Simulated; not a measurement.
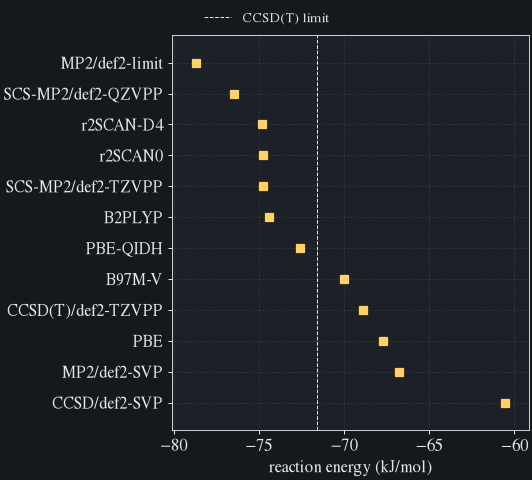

Electronic reaction energy of CH₆BBrSi ([SiH3]BCBr) + CH₄OS (OCS) → CH₆OSSi (OCS[SiH3]) + CH₄BBr (BCBr) (SMILES in brackets) at several levels (functionals in def2-TZVPP unless a basis is named), isolated molecules at PBE0-D4 triple-zeta geometries, minima by their frequencies, no zero-point or thermal terms. The line is frozen-core CCSD(T) at the basis limit (MP2 extrapolated from triple and quadruple zeta, plus CCSD(T) less MP2 in a smaller set). B2PLYP and PBE-QIDH hold a correlation term that converges slowly with the basis, so part of the distance to the limit is basis error. No dispersion term is added to r2SCAN0, B2PLYP, PBE-QIDH and PBE. The distance of SCS-MP2/def2-QZVPP, SCS-MP2/def2-TZVPP, CCSD(T)/def2-TZVPP, MP2/def2-SVP and CCSD/def2-SVP to the limit includes basis error.

### Which level comes closest to the line (CCSD(T) limit), and which misses most?

Closest PBE-QIDH (−72.6 kJ/mol), against −71.6 kJ/mol; farthest CCSD/def2-SVP (−60.6 kJ/mol).

### Give the values.

```tsv
level	kJ/mol	less CCSD(T) limit
MP2/def2-limit	−78.7	−7.1
SCS-MP2/def2-QZVPP	−76.4	−4.9
r2SCAN-D4	−74.8	−3.3
r2SCAN0	−74.8	−3.2
SCS-MP2/def2-TZVPP	−74.8	−3.2
B2PLYP	−74.4	−2.8
PBE-QIDH	−72.6	−1.0
B97M-V	−70.0	1.6
CCSD(T)/def2-TZVPP	−68.9	2.7
PBE	−67.7	3.8
MP2/def2-SVP	−66.8	4.8
CCSD/def2-SVP	−60.6	11.0
CCSD(T) limit	−71.6	0.0
```

Known limits of this run: no scalar relativity up to krypton; outer-core shells are correlated without core-valence functions, which makes the correlated values less sure; one conformer of each flexible molecule.
